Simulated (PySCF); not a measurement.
# C₆H₉NO₂Si (SMILES C=C[C@H](O[SiH2]C#N)C(C)=O): what the fields show

```xyz
19

C    -1.6491    2.2369   -0.6452
C    -0.7121    1.3364   -0.8722
C     0.0896    0.6429    0.2014
O     1.4315    0.6329   -0.1298
Si    2.3813   -0.5590   -0.7050
C     2.7722   -1.8709    0.5728
N     3.0167   -2.6495    1.3765
C    -0.4569   -0.7790    0.3203
C    -1.7753   -0.9271    1.0107
O     0.1718   -1.6951   -0.1422
H    -1.9122    2.5504    0.3520
H    -2.1885    2.7037   -1.4512
H    -0.4387    1.0399   -1.8747
H    -0.0330    1.1612    1.1623
H     3.5842    0.2640   -0.8159
H     1.9834   -1.1978   -1.9535
H    -2.1799   -1.9208    0.8369
H    -1.6227   -0.7934    2.0810
H    -2.4721   -0.1663    0.6684
```

Geometry: GFN2-xTB.

Level of theory: PySCF, PBE0/pcSseg-1, SCF density, gas phase, non-relativistic.

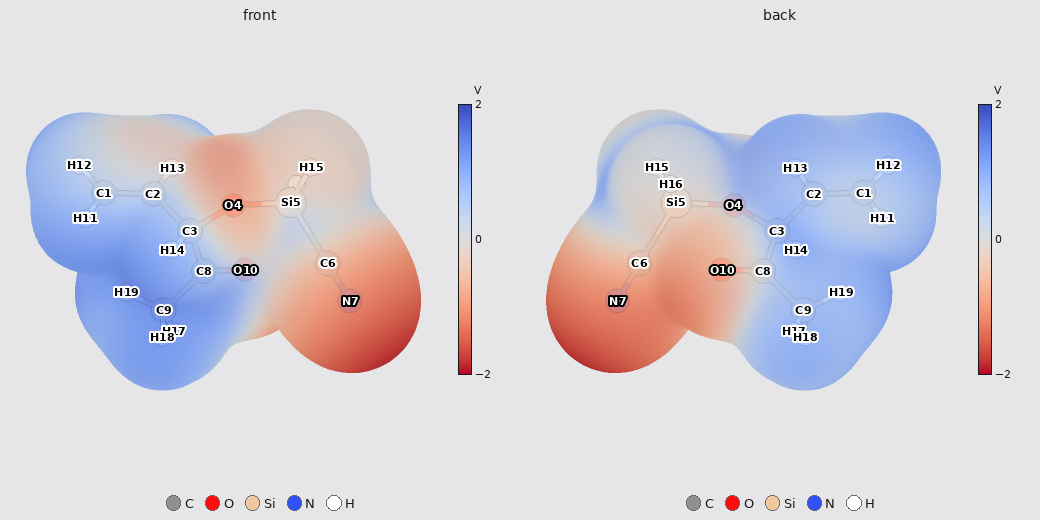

Figure 1. The electrostatic potential painted on the density surface at 0.001 e/bohr³, seen from the front and from behind; red is negative and blue positive.

> Describe the electrostatic potential map.

The most negative region (about −1.8 V) lies over N7, the most positive (about +1.4 V) over C9, H11, H14 and H18. N7 is a likely acceptor of a hydrogen bond.

> What dipole moment does the calculation give?

Its dipole moment is 6.35 D.

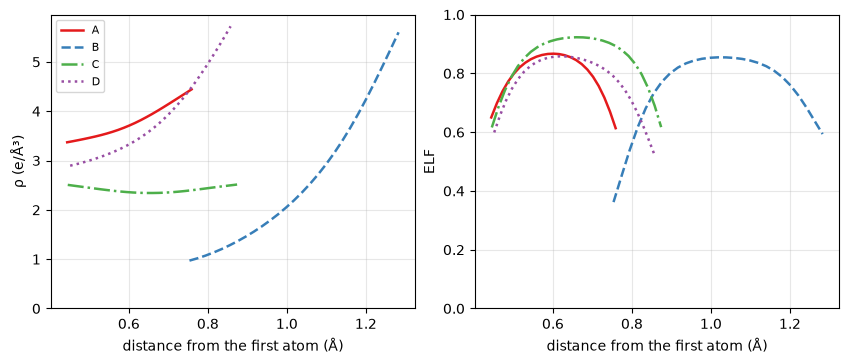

Figure 2. Electron density and ELF along straight lines between neighbouring atoms. The curves leave out the atomic cores.

> Which curve belongs to which contact (C–C, C–N, C–O and Si–O)? The first atom named is at distance zero.

Curve A: C–N (1.15 Å): ρ at the midpoint is about 3.6 e/Å³; the ELF peaks at about 0.85 between the atoms; a short, multiple covalent bond. Curve B: Si–O (1.63 Å): ρ at the midpoint is about 1.1 e/Å³; the ELF peaks at about 0.85 between the atoms: a polar covalent bond. Curve C: C–C (1.32 Å): the density is about 2.3 e/Å³ at the midpoint; the ELF peaks at about 0.90 between the atoms; a multiple bond. Curve D: C–O (1.20 Å): the density is about 3.3 e/Å³ at the midpoint; the ELF peaks at about 0.85 between the atoms: a multiple bond.

Cost: the PBE0/pcSseg-1 NMR shielding run behind this (19 atoms in its input) took 1.8 min of wall time on one thread of Arm Neoverse N1, with a peak memory of 1 GiB. The host was shared with other jobs.
